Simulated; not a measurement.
# Sc3Al: what a guessed cell relaxes into, part 4 of 4

Aim: relax a trial structure of Sc3Al and see where it ends, then test the end with a random kick.

DFT PBE, scalar-relativistic, plane waves, PAW. The steps go on from the part before.

**7. Kicked and relaxed without symmetry**

Atoms are moved at random (σ = 0.1 Å a coordinate) and the cell is strained at random (σ = 1.5 % a component).

input.yaml reads:

```yaml
crystal:
  lattice:
    - [3.3095709292, 0.010380324, -0.0274930117]
    - [0.0207606479, 6.7558376807, -0.0405710537]
    - [-0.0720986241, -0.0531974666, 8.4458252553]
  atoms:
    - { symbol: Sc, position: [0.4939875894, 0.2509775657, 0.7024619857] }
    - { symbol: Sc, position: [0.4920510437, 0.7334365603, 0.7527728424] }
    - { symbol: Sc, position: [0.4647917434, 0.2760406749, 0.2602541073] }
    - { symbol: Sc, position: [0.5164231842, 0.7534473133, 0.2780096745] }
    - { symbol: Sc, position: [1.0048495818, 0.4961544661, 1.0152177024] }
    - { symbol: Sc, position: [-0.0169548892, -0.0250944151, 0.0109456817] }
    - { symbol: Al, position: [0.0262402448, -0.0083283216, 0.4943019866] }
    - { symbol: Al, position: [0.0186115019, 0.5233661564, 0.4860360195] }
basis:
  ecutwfc: 420
kpoints:
  mp_grid: { grid: [6, 4, 4] }
hamiltonian:
  xc: pbe
scf:
  occupations: { method: gaussian, width: 0.2 }
  lower_state_search: "off"
output:
  forces: true
  stress: true
  eigenvalues: true
relax:
  adjacent_minimum: "off"
  f_tol: 0.025
  max_steps: 60
  cell: { stress_tol: 0.25 }
```

Run with:

```bash
$ dft run input.yaml --threads 1 --pin off --max-ram 2560MiB --backend cpu --events-out ev --progress --plain --runs-dir out
```

Log:

```text
Warning: RAYON_NUM_THREADS=1 ignored (pool sized by the plan → 1); use --threads N
Engine: dft, x86_64-unknown-linux-gnu
Pseudopotentials: kind: paw
Pseudopotential: Sc, paw, valence charge 11, recommended cutoff 420 eV (normal), Sc.paw
Pseudopotential: Al, paw, valence charge 3, recommended cutoff 420 eV (normal), Al.paw
Functional definition: PBE
  parameter kappa = 0.804
  parameter beta = 0.06672455060314922
  exchange = pbe_x(kappa = kappa, mu = beta*pi^2/3)
  correlation = pbe_c(beta = beta)
Crystal: 8 atoms, lattice volume = 188.817 Å³
Basis set: ecut = 420 eV, 3701 PW (Γ), exchange–correlation on 48×96×120 points (8 copies of the dense FFT grid, shifted against one another)
Bands: 44, of which v1, the nominal top of the filled ones, is band 36 counted from 1 (35 counted from 0)
Symmetry: 1 space group operations
Space group: P1 (ITA 1), of the structure as read, at distance tolerance 5.7e-5 Å
k-points: 52 of 96 (time reversal used)
Non-local potential: Sc, projectors of the file, l = 0: 3, l = 1: 2, l = 2: 3, l = 3: 1
Non-local potential: Al, projectors of the file, l = 0: 2, l = 1: 2, l = 2: 1
PAW form: soft (Blöchl's): semilocal exchange-correlation on the pseudo side does not see the compensation charge
PAW one-centre angular grid: Sc, 590 points (default); XC on 64 Gauss nodes
PAW one-centre angular grid: Al, 110 points (default); XC on 64 Gauss nodes
Initial density: superposition of atomic densities (neutral atoms: chi_scale 0, normalization atom), corrected by the library's trained network
Initial wavefunctions: pseudopotential atomic-orbital guess
Functional: x = pbe(κ = 0.804, μ = 0.2195149727645171), c = pbe(β = 0.06672455060314922)
SCF iter   1: F=—  HF=-13891.095947 eV  |F-HF|=—  |Δ(HF+E_count)|=         —  Δρ=6.73e-3  dr2=4.25e-1  ethr=1.77e-3  ⟨swp⟩=5.5  Hψ=9441  notcnv=0
preconditioner: auto → Kerker (q_TF=auto, 2.323 Å⁻¹)  [metal: Δε(μ)=0.008 eV  Ē_g=2.765 eV  σ=0.200 eV  W_gap=0.02  n_scr=40 (ndim 8)  ℏωp=13.2 eV  f_vac=0.000  D(μ)=9.34/eV (n_scr^D=88)]
SCF iter   2: F=—  HF=-13891.072455 eV  |F-HF|=—  |Δ(HF+E_count)|=   2.35e-2  Δρ=2.57e-3  dr2=7.45e-2  ethr=5.91e-4  ⟨swp⟩=1.0  Hψ=2704  notcnv=0
SCF iter   3: F=—  HF=-13891.067610 eV  |F-HF|=—  |Δ(HF+E_count)|=   4.84e-3  Δρ=7.10e-4  dr2=2.46e-3  ethr=1.03e-4  ⟨swp⟩=2.0  Hψ=2448  notcnv=0
SCF iter   4: F=—  HF=-13891.067376 eV  |F-HF|=—  |Δ(HF+E_count)|=   2.34e-4  Δρ=2.30e-4  dr2=2.52e-4  ethr=3.42e-6  ⟨swp⟩=2.0  Hψ=2785  notcnv=0
SCF iter   5: F=—  HF=-13891.067343 eV  |F-HF|=—  |Δ(HF+E_count)|=   3.26e-5  Δρ=6.37e-5  dr2=1.42e-5  ethr=3.50e-7  ⟨swp⟩=2.0  Hψ=2787  notcnv=0
SCF iter   6: F=—  HF=-13891.067262 eV  |F-HF|=—  |Δ(HF+E_count)|=   8.15e-5  Δρ=1.61e-5  dr2=7.83e-7  ethr=1.97e-8  ⟨swp⟩=2.0  Hψ=2994  notcnv=0
SCF iter   7: F=—  HF=-13891.067262 eV  |F-HF|=—  |Δ(HF+E_count)|=   2.24e-8  Δρ=5.38e-6  dr2=1.56e-7  ethr=1.39e-10  ⟨swp⟩=8.2  Hψ=8440  notcnv=0
SCF iter   8: F=-13891.067262 eV  HF=-13891.067262 eV  |F-HF|=7.59e-9  |Δ(HF+E_count)|=   1.16e-8  Δρ=1.56e-6  dr2=1.06e-8  ethr=1.39e-10  ⟨swp⟩=3.1  Hψ=6086  notcnv=0
SCF 1 converged in 8 iterations: F = -13891.067262 eV  dr2 = 1.06e-8
relax step   1: F+E_penalty+E_count = -13891.06726172 eV  Δ(F+E_penalty+E_count) = +0.000e0 eV  max|allowed force component| = 9.914e-1 eV/Å  Δτ_max = 0.0000 Å  P = -2.609 GPa  Ω = 188.817 Å³  (8 SCF iters, dr2 threshold 1.00e-7 eV, accepted)
Crystal: 8 atoms, lattice volume = 180.514 Å³
Basis set: ecut = 420 eV, 3545 PW (Γ), exchange–correlation on 48×96×120 points (8 copies of the dense FFT grid, shifted against one another)
Initial density: handed on by an earlier stage of this run
Initial wavefunctions: those handed on with the density
SCF iter   1: F=—  HF=-13891.822704 eV  |F-HF|=—  |Δ(HF+E_count)|=         —  Δρ=1.54e-2  dr2=3.03e0  ethr=3.10e-3  ⟨swp⟩=8.7  Hψ=9846  notcnv=0
preconditioner: auto → Kerker (q_TF=auto, 2.341 Å⁻¹)  [metal: Δε(μ)=0.008 eV  Ē_g=2.890 eV  σ=0.200 eV  W_gap=0.02  n_scr=40 (ndim 8)  ℏωp=13.5 eV  f_vac=0.000  D(μ)=9.36/eV (n_scr^D=88)]
SCF iter   2: F=—  HF=-13891.663837 eV  |F-HF|=—  |Δ(HF+E_count)|=   1.59e-1  Δρ=5.38e-3  dr2=3.90e-1  ethr=3.10e-3  ⟨swp⟩=1.2  Hψ=2716  notcnv=0  defer=4
SCF iter   3: F=—  HF=-13891.635437 eV  |F-HF|=—  |Δ(HF+E_count)|=   2.84e-2  Δρ=1.68e-3  dr2=1.19e-2  ethr=5.42e-4  ⟨swp⟩=1.5  Hψ=2313  notcnv=0  defer=4
SCF iter   4: F=—  HF=-13891.633587 eV  |F-HF|=—  |Δ(HF+E_count)|=   1.85e-3  Δρ=3.58e-4  dr2=7.15e-4  ethr=1.66e-5  ⟨swp⟩=2.0  Hψ=2875  notcnv=0  defer=4
SCF iter   5: F=—  HF=-13891.633535 eV  |F-HF|=—  |Δ(HF+E_count)|=   5.22e-5  Δρ=1.30e-4  dr2=6.57e-5  ethr=9.93e-7  ⟨swp⟩=2.0  Hψ=2972  notcnv=0  defer=6
SCF iter   6: F=—  HF=-13891.633527 eV  |F-HF|=—  |Δ(HF+E_count)|=   8.03e-6  Δρ=3.35e-5  dr2=3.35e-6  ethr=9.12e-8  ⟨swp⟩=2.0  Hψ=2732  notcnv=0  defer=6
SCF iter   7: F=-13891.633526 eV  HF=-13891.633526 eV  |F-HF|=1.09e-7  |Δ(HF+E_count)|=   4.96e-7  Δρ=7.00e-6  dr2=1.81e-7  ethr=1.11e-9  ⟨swp⟩=9.1  Hψ=9798  notcnv=0
SCF 2 converged in 7 iterations: F = -13891.633526 eV  dr2 = 1.81e-7
relax step   2: F+E_penalty+E_count = -13891.63352611 eV  Δ(F+E_penalty+E_count) = -5.663e-1 eV  max|allowed force component| = 3.717e-1 eV/Å  Δτ_max = 0.1979 Å  P = -0.836 GPa  Ω = 180.514 Å³  energy of the carried Pulay correction = +1.540e-3 eV  (7 SCF iters, dr2 threshold 8.00e-7 eV, accepted)
Crystal: 8 atoms, lattice volume = 175.637 Å³
Basis set: ecut = 420 eV, 3435 PW (Γ), exchange–correlation on 48×96×120 points (8 copies of the dense FFT grid, shifted against one another)
iter 1 solved again at ethr=2.66e-3 eV; its pass at ethr=3.10e-3 eV (dr2=1.92e0 eV) is discarded
SCF iter   1: F=—  HF=-13891.837738 eV  |F-HF|=—  |Δ(HF+E_count)|=         —  Δρ=1.25e-2  dr2=1.92e0  ethr=2.66e-3  ⟨swp⟩=1.0  Hψ=12581  notcnv=0
preconditioner: auto → Kerker (q_TF=auto, 2.351 Å⁻¹)  [metal: Δε(μ)=0.007 eV  Ē_g=2.921 eV  σ=0.200 eV  W_gap=0.02  n_scr=40 (ndim 8)  ℏωp=13.7 eV  f_vac=0.000  D(μ)=9.03/eV (n_scr^D=88)]
SCF iter   2: F=—  HF=-13891.735512 eV  |F-HF|=—  |Δ(HF+E_count)|=   1.02e-1  Δρ=4.39e-3  dr2=2.36e-1  ethr=2.66e-3  ⟨swp⟩=1.0  Hψ=2288  notcnv=0
SCF iter   3: F=—  HF=-13891.716572 eV  |F-HF|=—  |Δ(HF+E_count)|=   1.89e-2  Δρ=1.33e-3  dr2=7.70e-3  ethr=3.27e-4  ⟨swp⟩=1.1  Hψ=2295  notcnv=0
SCF iter   4: F=—  HF=-13891.715353 eV  |F-HF|=—  |Δ(HF+E_count)|=   1.22e-3  Δρ=3.42e-4  dr2=4.83e-4  ethr=1.07e-5  ⟨swp⟩=2.0  Hψ=2865  notcnv=0
SCF iter   5: F=—  HF=-13891.715283 eV  |F-HF|=—  |Δ(HF+E_count)|=   7.03e-5  Δρ=9.60e-5  dr2=2.60e-5  ethr=6.71e-7  ⟨swp⟩=2.0  Hψ=2855  notcnv=0
SCF iter   6: F=—  HF=-13891.715279 eV  |F-HF|=—  |Δ(HF+E_count)|=   3.86e-6  Δρ=2.50e-5  dr2=1.82e-6  ethr=3.61e-8  ⟨swp⟩=2.0  Hψ=2730  notcnv=0
SCF iter   7: F=-13891.715278 eV  HF=-13891.715278 eV  |F-HF|=1.15e-7  |Δ(HF+E_count)|=   3.05e-7  Δρ=6.29e-6  dr2=1.53e-7  ethr=1.11e-9  ⟨swp⟩=8.5  Hψ=9288  notcnv=0
SCF 3 converged in 7 iterations: F = -13891.715278 eV  dr2 = 1.53e-7
relax step   3: F+E_penalty+E_count = -13891.71527833 eV  Δ(F+E_penalty+E_count) = -8.175e-2 eV  max|allowed force component| = 1.392e-1 eV/Å  Δτ_max = 0.1258 Å  P = +0.835 GPa  Ω = 175.637 Å³  energy of the carried Pulay correction = +2.477e-3 eV  (7 SCF iters, dr2 threshold 8.00e-7 eV, accepted)
Crystal: 8 atoms, lattice volume = 177.583 Å³
Basis set: ecut = 420 eV, 3477 PW (Γ), exchange–correlation on 48×96×120 points (8 copies of the dense FFT grid, shifted against one another)
iter 1 solved again at ethr=1.56e-4 eV; its pass at ethr=3.10e-3 eV (dr2=1.13e-1 eV) is discarded
SCF iter   1: F=—  HF=-13891.741621 eV  |F-HF|=—  |Δ(HF+E_count)|=         —  Δρ=3.13e-3  dr2=1.11e-1  ethr=1.56e-4  ⟨swp⟩=1.2  Hψ=10937  notcnv=0
preconditioner: auto → Kerker (q_TF=auto, 2.347 Å⁻¹)  [metal: Δε(μ)=0.017 eV  Ē_g=2.877 eV  σ=0.200 eV  W_gap=0.05  n_scr=40 (ndim 8)  ℏωp=13.7 eV  f_vac=0.000  D(μ)=9.24/eV (n_scr^D=88)]
SCF iter   2: F=—  HF=-13891.735201 eV  |F-HF|=—  |Δ(HF+E_count)|=   6.42e-3  Δρ=1.12e-3  dr2=1.41e-2  ethr=1.54e-4  ⟨swp⟩=1.0  Hψ=2288  notcnv=0
SCF iter   3: F=—  HF=-13891.733870 eV  |F-HF|=—  |Δ(HF+E_count)|=   1.33e-3  Δρ=3.56e-4  dr2=7.31e-4  ethr=1.96e-5  ⟨swp⟩=1.3  Hψ=2305  notcnv=0
SCF iter   4: F=—  HF=-13891.733699 eV  |F-HF|=—  |Δ(HF+E_count)|=   1.71e-4  Δρ=7.99e-5  dr2=2.60e-5  ethr=1.02e-6  ⟨swp⟩=2.0  Hψ=2887  notcnv=0
SCF iter   5: F=—  HF=-13891.733695 eV  |F-HF|=—  |Δ(HF+E_count)|=   3.55e-6  Δρ=2.31e-5  dr2=1.91e-6  ethr=3.62e-8  ⟨swp⟩=2.0  Hψ=2889  notcnv=0
SCF iter   6: F=-13891.733695 eV  HF=-13891.733695 eV  |F-HF|=4.00e-8  |Δ(HF+E_count)|=   2.47e-7  Δρ=5.39e-6  dr2=8.03e-8  ethr=1.11e-9  ⟨swp⟩=7.7  Hψ=8868  notcnv=0
SCF 4 converged in 6 iterations: F = -13891.733695 eV  dr2 = 8.03e-8
relax step   4: F+E_penalty+E_count = -13891.73369506 eV  Δ(F+E_penalty+E_count) = -1.842e-2 eV  max|allowed force component| = 8.178e-3 eV/Å  Δτ_max = 0.0318 Å  P = +0.075 GPa  Ω = 177.583 Å³  energy of the carried Pulay correction = +2.100e-3 eV  (6 SCF iters, dr2 threshold 8.00e-7 eV, accepted)
Basis set: ecut = 420 eV, 3477 PW (Γ), exchange–correlation on 48×90×120 points (8 copies of the dense FFT grid, shifted against one another)
Initial wavefunctions: pseudopotential atomic-orbital guess (no wavefunctions were taken with the density)
iter 1 solved again at ethr=8.44e-7 eV; its pass at ethr=3.10e-3 eV (dr2=6.08e-4 eV) is discarded
SCF iter   1: F=—  HF=-13891.731897 eV  |F-HF|=—  |Δ(HF+E_count)|=         —  Δρ=8.64e-5  dr2=1.74e-6  ethr=8.44e-7  ⟨swp⟩=3.2  Hψ=14426  notcnv=0
eigensolver tolerance schedule: the retry pair's looser diagonalisation over-reported the residual by 347.77 of it (diagonalisation noise at 0.10 of the residual, at the tolerance the schedule requests for it); recorded, not acted on — ethr = c·dr2/N_el stays at c = 1.0e-1
preconditioner: auto → Kerker (q_TF=auto, 2.347 Å⁻¹)  [metal: Δε(μ)=0.005 eV  Ē_g=2.880 eV  σ=0.200 eV  W_gap=0.01  n_scr=40 (ndim 8)  ℏωp=13.7 eV  f_vac=0.000  D(μ)=9.26/eV (n_scr^D=88)]
SCF iter   2: F=—  HF=-13891.731877 eV  |F-HF|=—  |Δ(HF+E_count)|=   2.01e-5  Δρ=4.51e-5  dr2=4.85e-7  ethr=2.42e-9  ⟨swp⟩=2.5  Hψ=4408  notcnv=0
SCF iter   3: F=—  HF=-13891.731878 eV  |F-HF|=—  |Δ(HF+E_count)|=   8.00e-7  Δρ=4.13e-6  dr2=9.78e-9  ethr=6.74e-10  ⟨swp⟩=2.0  Hψ=4185  notcnv=0
iter 4 did not close the SCF: its close was put off for the readings that it lacked (scf_convergence_deferred on its scf_iter line)
SCF iter   4: F=-13891.731878 eV  HF=-13891.731878 eV  |F-HF|=2.02e-10  |Δ(HF+E_count)|=   4.46e-9  Δρ=5.83e-7  dr2=8.93e-10  ethr=1.36e-11  ⟨swp⟩=2.2  Hψ=2984  notcnv=0
iter 5 did not close the SCF: its close was put off for the readings that it lacked (scf_convergence_deferred on its scf_iter line)
SCF iter   5: F=-13891.731878 eV  HF=-13891.731878 eV  |F-HF|=3.64e-11  |Δ(HF+E_count)|=  5.46e-12  Δρ=1.65e-7  dr2=8.26e-11  ethr=1.24e-12  ⟨swp⟩=2.2  Hψ=2841  notcnv=0
SCF iter   6: F=-13891.731878 eV  HF=-13891.731878 eV  |F-HF|=5.46e-12  |Δ(HF+E_count)|=  1.82e-11  Δρ=3.59e-8  dr2=3.54e-12  ethr=1.00e-12  ⟨swp⟩=2.0  Hψ=5215  notcnv=0
the search or the solves at the SCF's close seem to have found levels that the self-consistency loop had missed (the run counts 2). By its estimate they hold under 1e-12 electrons; where the run keeps them, the occupations were computed again with them
SCF 5 converged in 6 iterations: F = -13891.731878 eV  dr2 = 3.54e-12
relax step   5: F+E_penalty+E_count = -13891.73187816 eV  Δ(F+E_penalty+E_count) = +1.817e-3 eV  max|allowed force component| = 8.193e-3 eV/Å  Δτ_max = 0.0000 Å  P = +0.069 GPa  Ω = 177.583 Å³  stress off target by 2.44e-1 GPa  SCF on the basis re-selected at this cell (its energy is not comparable with the rows above)  (6 SCF iters)
basis re-selected at this cell: Δ(F+E_penalty+E_count) = +1.817e-3 eV, ΔP = -0.006 GPa vs the last step (what re-selecting the basis moved, of the pressure what is left beyond the Pulay correction that the steps carried, after the strain that the cell walked since its last selection, with what the two solves' SCF thresholds leave and, on support functions, any second-order correction that the steps lacked; it is no measure of the basis error at this ecutwfc). The dense FFT grid was sized anew with the basis: this SCF ran on 24×45×60 points, the steps before it on 24×48×60, so part of this shift can come from that change (see relax.cell in the input reference). This SCF's stress stands 2.44e-1 GPa from its target on what of the cell is left free (relax.cell.stress_tol is 2.50e-1 GPa) and its largest allowed force component is 8.19e-3 eV/Å (relax.f_tol is 2.50e-2 eV/Å): within both
SCF converged after 6 iterations
Free energy (F): -13891.731878 eV
Harris-Foulkes:  -13891.731878 eV  (|F-HF|=5.46e-12)
Internal energy: -13891.546638 eV  (E = F + TS)
E sigma→0 (E₀):  -13891.639258 eV
Entropy (-TS):   -0.185240 eV (-23.155 meV/atom)
Fermi energy:    9.170248 eV
--- Per-component energies (eV) ---
  E_band       = -991.077472
  E_kinetic    = 1608.411643
  E_local      = -5456.565756  (includes V_loc(G=0)·N_el)
  E_nonlocal   = 519.572783
  E_hartree    = 1936.365902
  E_xc         = -704.442029
  E_vxc        = -831.460246  (∫ρ·V_xc dr)
  E_paw        = -6667.823671  (= ΣΔE_a)
  E_vpaw       = -703.767815  (= ΣTr[D̂ρ^β])
  E_aug_tail   = 0.000059  (compensation charges beyond the density's cutoff)
  E_ewald      = -5127.065569
  E_smearing   = -0.185240  (= −TS)
  E_closure    = 0.000000  (closes the sum)
  Σ components = -13891.731878   (vs F -13891.731878, Δ=0.00e0)
--- Forces (eV/Å), atoms counted from 1 ---
  atom   1  Sc    -0.00158596    -0.00340543     0.00341925
  atom   2  Sc     0.00164902     0.00819300    -0.00552754
  atom   3  Sc    -0.00037093     0.00190644    -0.00756854
  atom   4  Sc    -0.00081157    -0.00079321     0.00536699
  atom   5  Sc    -0.00153372    -0.00446052     0.00299706
  atom   6  Sc     0.00459026     0.00092314     0.00150922
  atom   7  Al     0.00033636     0.00038779     0.00055998
  atom   8  Al    -0.00227355    -0.00275133    -0.00075659
  max |Σ_I F_I| component: 1.57e-7 eV/Å
--- Stress (GPa, compression-positive) ---
       -0.006275      -0.003345       0.009426
       -0.003345      -0.027851       0.023285
        0.009426       0.023285       0.242016
  P = ⅓ Tr σ = 0.0693 GPa (0.693 kbar)
--- Band table (eV; the first three rows and the last of 52) ---
  k-point 0: bands = ["-40.2946", "-40.2879", "-40.2402", "-40.2347", "-40.1718", "-40.1588", "-19.0551", "-19.0335", "-19.0150", "-19.0020", "-18.9497", "-18.8877", "-18.8191", "-18.8098", "-18.8058", "-18.8050", "-18.7908", "-18.7569", "-18.7447", "-18.7369", "-18.7219", "-18.6810", "-18.6743", "-18.6714", "1.7437", "4.3529", "5.2759", "5.2927", "5.6742", "7.3974", "7.7938", "8.0189", "8.3219", "8.6809", "8.8227", "9.4446", "9.4790", "9.7645", "10.1221", "10.1940", "10.2199", "10.6064", "10.8731", "10.9013"]
  k-point 1: bands = ["-40.2937", "-40.2888", "-40.2397", "-40.2352", "-40.1718", "-40.1588", "-19.0574", "-19.0283", "-19.0150", "-19.0122", "-18.9315", "-18.9018", "-18.8180", "-18.8089", "-18.8063", "-18.7973", "-18.7918", "-18.7562", "-18.7455", "-18.7373", "-18.7267", "-18.6808", "-18.6743", "-18.6712", "1.7792", "4.3557", "4.5804", "5.6649", "6.1974", "7.3710", "7.8073", "7.8743", "8.3590", "8.7302", "8.7997", "9.3082", "9.3936", "9.7175", "10.1992", "10.2184", "10.2913", "10.5430", "10.7881", "10.7904"]
  k-point 2: bands = ["-40.2923", "-40.2903", "-40.2390", "-40.2359", "-40.1717", "-40.1588", "-19.0595", "-19.0269", "-19.0192", "-19.0097", "-18.9164", "-18.9158", "-18.8166", "-18.8079", "-18.8078", "-18.7930", "-18.7905", "-18.7553", "-18.7464", "-18.7377", "-18.7319", "-18.6806", "-18.6743", "-18.6710", "1.8172", "4.3040", "4.3585", "5.6725", "6.8143", "7.3457", "7.5743", "7.8243", "8.3978", "8.7490", "8.8245", "9.1646", "9.3177", "9.6926", "10.1684", "10.2961", "10.3787", "10.5124", "10.7031", "10.7404"]
  k-point 51: bands = ["-40.2663", "-40.2638", "-40.2162", "-40.2145", "-40.1496", "-40.1455", "-19.0560", "-19.0415", "-19.0088", "-18.9935", "-18.9928", "-18.9855", "-18.9260", "-18.8962", "-18.8864", "-18.8785", "-18.8682", "-18.8572", "-18.7957", "-18.7948", "-18.7856", "-18.7575", "-18.7566", "-18.7441", "4.8898", "5.1956", "6.3562", "6.5211", "7.5568", "7.5579", "8.1911", "8.2301", "8.5800", "8.5895", "8.6373", "8.6848", "8.6856", "8.8703", "9.8172", "9.8322", "9.9724", "9.9878", "10.3312", "10.3986"]
--- Relaxed structure (4 steps of the walk, 4 accepted, 1 SCFs on fresh bases) ---
  F+E_penalty+E_count = -13891.73187816 eV   max|allowed force component| = 8.193e-3 eV/Å   (the final SCF, on the basis selected at the relaxed cell)
  cell:  # Å, volume = 177.5833 Å³
    - [3.237194576526774, 0.0002354909675802883, -0.00010975433060596632]
    - [0.0003600629979104643, 6.511027248194448, -0.0008519237088288265]
    - [-0.0008105688702747249, -0.0017395860578259328, 8.425271055177765]
  atoms:
    - { symbol: Sc, position: [0.5001912318063634, 0.2501202523783441, 0.7173537069253401] }
    - { symbol: Sc, position: [0.49985648016285594, 0.7497813970631031, 0.7286027497603417] }
    - { symbol: Sc, position: [0.49997911055704214, 0.2499101830797571, 0.282745545723052] }
    - { symbol: Sc, position: [0.5000590852146748, 0.7500639415017454, 0.2713763593722831] }
    - { symbol: Sc, position: [1.000288614872415, 0.49595923311717377, 0.9999865638664912] }
    - { symbol: Sc, position: [-0.0005347501785901849, 0.004139744353854297, -9.497214189604729e-5] }
    - { symbol: Al, position: [-1.2584881027812662e-5, -0.011230380820543154, 0.5000772425393496] }
    - { symbol: Al, position: [0.00017281244626665484, 0.5112556293265657, 0.49995280405503834] }
```

It took 3.1 min on 1 thread of Intel Xeon Platinum 8259CL at 2.50GHz (Skylake/Cascade Lake), shared host; peak memory 0.66 GiB.

Relaxation path:

```
step  E - E(step 1) (eV/cell)  largest force component (eV/Å)  pressure (GPa)  volume (Å³)
   1                   0.0000                          0.9914           -2.61       188.82
   2                  -0.5663                          0.3717           -0.84       180.51
   3                  -0.6480                          0.1392            0.83       175.64
   4                  -0.6664                          0.0082            0.07       177.58
   5                  -0.6646                          0.0082            0.07       177.58
```

Step 1 is the start. Step 5 repeats the geometry before it on a plane-wave basis chosen anew for that cell, so its energy need not be comparable with the rows above.

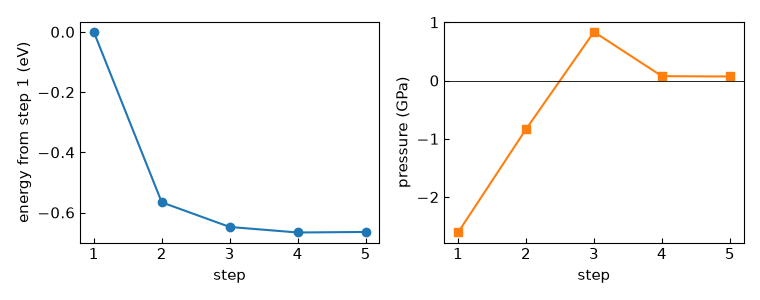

Energy and pressure along the relaxation.

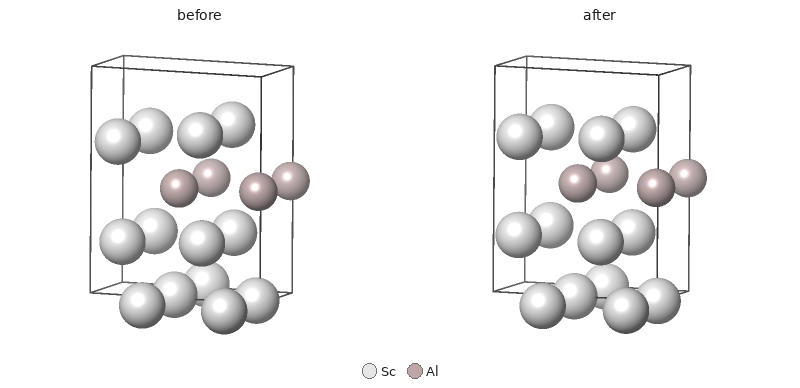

The structure before (left) and after (right) the relaxation, drawn at the same scale.

|  | before | after | change |
| --- | --- | --- | --- |
| a (Å) | 3.310 | 3.237 | -2.2 % |
| b (Å) | 6.756 | 6.511 | -3.6 % |
| c (Å) | 8.446 | 8.425 | -0.2 % |
| α (°) | 90.71 | 90.02 | -0.8 % |
| β (°) | 90.97 | 90.01 | -1.1 % |
| γ (°) | 89.64 | 89.99 | +0.4 % |
| volume (Å³/atom) | 23.60 | 22.20 | -5.9 % |
| shortest distance (Å) | 2.864 | 2.956 | +3.2 % |
| space group (0.01 Å) | P1 | Pmmm | changed |

Against the unmoved cell on the same mesh the energy changed by +0.2 meV/atom and the volume by -0.0 %. At a tolerance of 0.1 Å, which suits this loose relaxation, its space group is Pmmm.

**8. Outcome**

This closing draws on all 4 parts. Changes of volume or cell count from the first structure of part 1.

| quantity | value |
| --- | --- |
| symmetry at the end (tolerance 0.05 Å) | space group P4/mmm (No. 123) |
| conventional cell | a = 3.235 Å, b = 3.235 Å, c = 8.484 Å, α = 90.00°, β = 90.00°, γ = 90.00° |
| volume | 22.20 Å³/atom |
| energy over the elements | -0.22 eV/atom |
| gap on the mesh | none (metal) |

The space group P4/mmm (No. 123) is kept, and the volume per atom grows by 3.9 % from the first guess. It lies below the elements, which doesn't yet make it stable: competing phases were not computed in this session. The kick test gives no clear verdict at this accuracy. Other magnetic orders were not searched.
